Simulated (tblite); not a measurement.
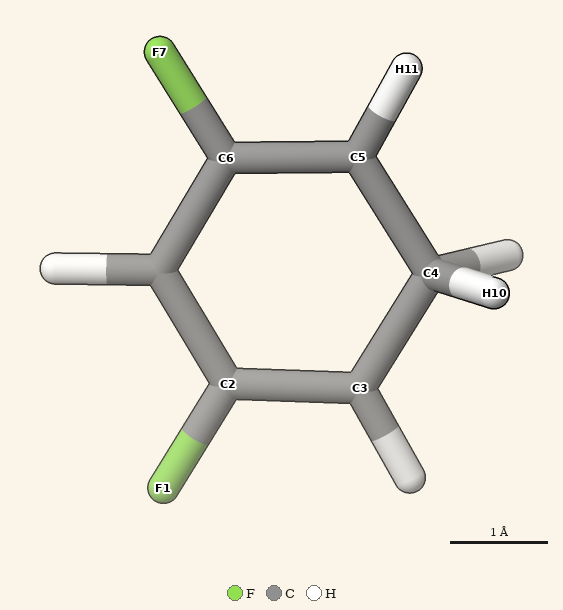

Fig. 1: The structure (stick view, seen at a tilt; atoms are numbered from 1 in the order of the input). Bond lengths as drawn: C–C 1.38 to 1.45 Å, C–F 1.32 Å and C–H 1.08 to 1.11 Å.

Run report: C6H5F2 (charge +1), frequency calculation

The run: frequency calculation of C6H5F2, charge +1. Method and program: GFN2-xTB harmonic vibrations, gas phase (tblite 0.8.0).

**The input**
```
{"job": {"kind": "ir", "xc": "GFN2-xTB", "basis": "xTB"}, "charge": 1, "multiplicity": 1}
F     -1.985044    -1.848430    -0.102028
C     -1.029694    -0.947343    -0.022733
C     -1.352699     0.382173     0.139253
C     -0.301473     1.379713     0.228035
C      1.070561     0.912973     0.139479
C      1.332627    -0.429894    -0.022518
F      2.576885    -0.849813    -0.102891
C      0.301135    -1.371892    -0.105360
H     -2.390754     0.680583     0.200500
H     -0.477032     2.182153    -0.514981
H      1.889212     1.617529     0.201208
H      0.531336    -2.423229    -0.232449
H     -0.434703     1.988327     1.143444
```

The first line tells a small driver script what to run in tblite; the rest is the geometry in Å.

Command:
```bash
OMP_NUM_THREADS=1 python <driver script> task.json out
```

**Output**
```
mode    cm-1     km/mol
  1     199.7      0.00
  2     203.5     19.09
  3     265.3     41.25
  4     310.5     12.88
  5     439.2      1.41
  6     470.1      1.99
  7     487.6      0.23
  8     498.4     12.74
  9     540.2      0.01
 10     686.0     75.08
 11     713.6      6.22
 12     805.3      0.03
 13     834.7     44.76
 14     917.9      2.97
 15     954.1      0.03
 16     957.9      8.07
 17     965.0     89.97
 18    1037.5     55.37
 19    1090.3     11.61
 20    1129.9     61.16
 21    1175.3    371.71
 22    1188.1      0.27
 23    1249.0     12.77
 24    1337.1     47.93
 25    1389.7     87.87
 26    1414.9    123.93
 27    1525.1    306.65
 28    1543.1      4.25
 29    2772.1     82.83
 30    2850.9    100.22
 31    3068.8     61.56
 32    3079.3     52.77
 33    3081.7     18.35
ZPE 234.359  H(298)-E 254.457  G(298)-E 155.207 kJ/mol  S 332.89 J/(mol K)
```

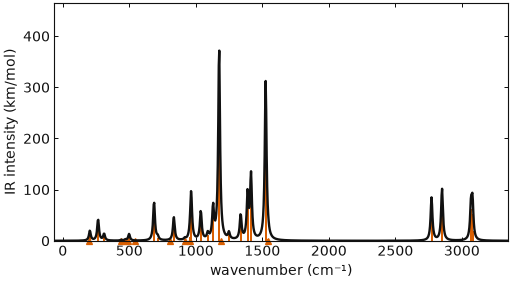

Fig. 2: Harmonic infrared spectrum, unscaled: sticks (degenerate modes added up, dark ones marked on the axis) with a Lorentzian envelope of 16 cm⁻¹ full width, scaled to the tallest stick. 33 modes from 200 to 3082 cm⁻¹, none imaginary. The strongest line is at 1175 cm⁻¹ (372 km/mol).

**Results in brief**

| quantity | value |
| --- | --- |
| outcome | converged |
| total energy | −662.4584 eV |
| zero-point energy | 56.0130 kcal/mol |
| hardware | 1 CPU thread, shared host |
| peak memory | 0.77 GiB |

The GFN2-xTB harmonic vibrations run behind this (13 atoms in its input) needed 0.39 s on one thread of Arm Neoverse V1. The machine was shared with other jobs.
